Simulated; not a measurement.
# 1T-HfS2 5 layers, AA: dipole of the cell against applied field, fitted and tested on a withheld row

System: 1T-HfS2 5 layers, AA, 10 S and 5 Hf in the cell. Cell as run: a = 3.608, b = 3.608, c = 44.013 Å, angles 90.0, 90.0, 120.0°, 15 atoms. From the study “5-layer 1T-HfS2 (AA) in a perpendicular field”.

Method: plane-wave DFT, PBE-D3(BJ), built-in PAW; response to a field along the normal, atoms held. The program's warnings: xc potential rough in thin density. Semilocal functionals give gaps that are too small, and excitons are not included. Spin-orbit coupling is left out, which matters for the bands of elements this heavy.

Results; the value marked ? is withheld:

```tsv
applied field (V/Å)	dipole of the cell (e·Å)
-0.25	-0.3780
-0.03	-0.0445
0	0.0000
0.03	0.0445
0.15	?
0.25	0.3780
```

Fit the rows given and predict the dipole of the cell at applied field = 0.15 V/Å.

**Law.** In a weak field the induced dipole is proportional to the field, so the points should lie on a straight line whose intercept is the permanent dipole. In symbols, p = c0 + c1 F, with dipole of the cell in e·Å.

**Fit.** Least squares on 5 rows: the means are 0 for F and 0 for the value; the sums about the means are Sxx = 0.1268 and Sxy = 0.19167. So c1 = Sxy/Sxx = 1.51159 and c0 = 0 − c1 × 0 = 0.

```tsv
applied field (V/Å)	computed	fit	computed − fit
-0.25	-0.3780	-0.37790	-0.00010
-0.03	-0.0445	-0.04535	0.00085
0	0.0000	0.00000	0.00000
0.03	0.0445	0.04535	-0.00085
0.25	0.3780	0.37790	0.00010
```

The slope, 1.51 e Å²/V, is the response of the cell; times 14.40 eV Å it is a polarisability volume α of 21.8 Å³. Over the cell's area of 11.28 Å², 4πα/A = 24.3 Å, which in a slab model is d (1 − 1/ε).

**Prediction.** At applied field = 0.15 V/Å the law predicts 0.22674 e·Å. The computed value is 0.2229 e·Å, 0.00384 below the prediction (1.7 % of it). The row lies between fitted rows, so this is an interpolation. The miss is 7.1 times the rms residual of the fit, 0.00054.

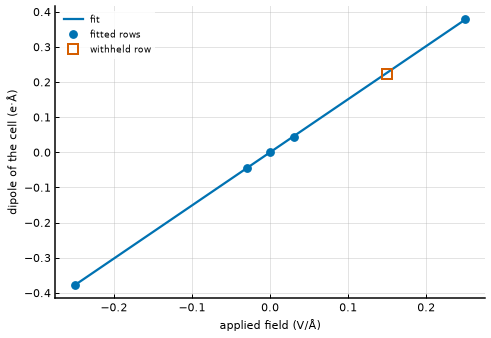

The rows, the fitted law and the withheld row.

Measured cost of this study's runs, whether or not they are used above (PBE-D3(BJ), HfS2, 15 atoms, k-mesh 18×18×1, cutoff 420 eV), all on 4 threads of Arm Neoverse V1, shared host:

| run | runs | wall time |
| --- | --- | --- |
| SCF, bands and DOS | 2 | 3.4 to 4 min each |
| SCF and bands | 4 | 3.2 to 3.4 min each |

[Logs are printed without paths, hosts, clocks, repeated set-up lines and the standing remarks that a program may print on its own settings, such as how far it seeks lower states.]

[Hosts, paths, dates, database ids (printed as entryN), source tags and the programs' standing remarks are cut or masked in the printed files.]

[Maps of the electrostatic potential energy from the program leave out the sawtooth potential of an applied field or a dipole correction, so their vacuum need not be flat; planar profiles and work functions include it.]
